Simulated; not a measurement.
# STM images of Cu(110)-(1x2) missing row

Constant-current images of Cu(110)-(1x2) missing row, simulated with PBE-D3(BJ), 8 × 24 k-points in the plane, at a sample bias of −0.3 V and +0.3 V. Heights count from the topmost atom.

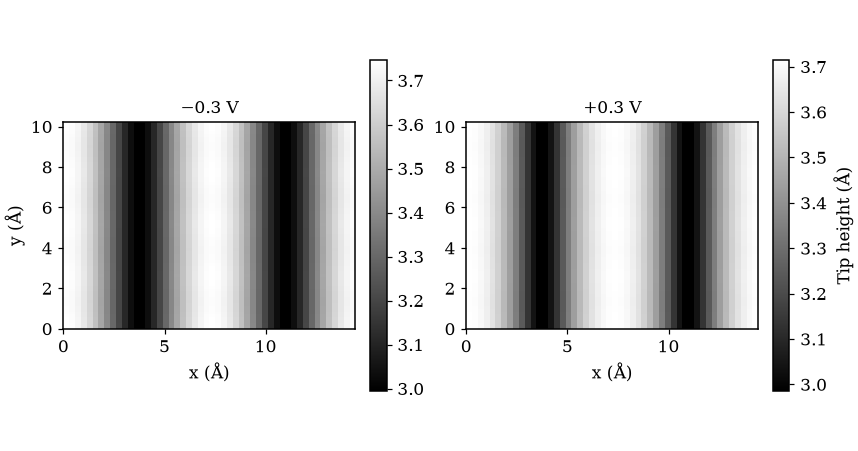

At −0.3 V, where electrons tunnel out of filled states of the sample, the tip stands highest along rows of Cu atoms, and its height varies by 0.75 Å. At +0.3 V, where electrons tunnel into empty states of the sample, the tip stands highest along rows of Cu atoms, and its height varies by 0.73 Å. Both polarities show the maximum at the same kind of site. The images rest on the density of states at the tip's centre (Tersoff–Hamann), without a real tip's shape or forces.

Measured cost: 56 s on 4 threads of Intel Xeon 6975P-C (Granite Rapids), shared host (SCF and DOS, PBE-D3(BJ), Cu, 9 atoms, k-mesh 8×24×1, cutoff 420 eV).
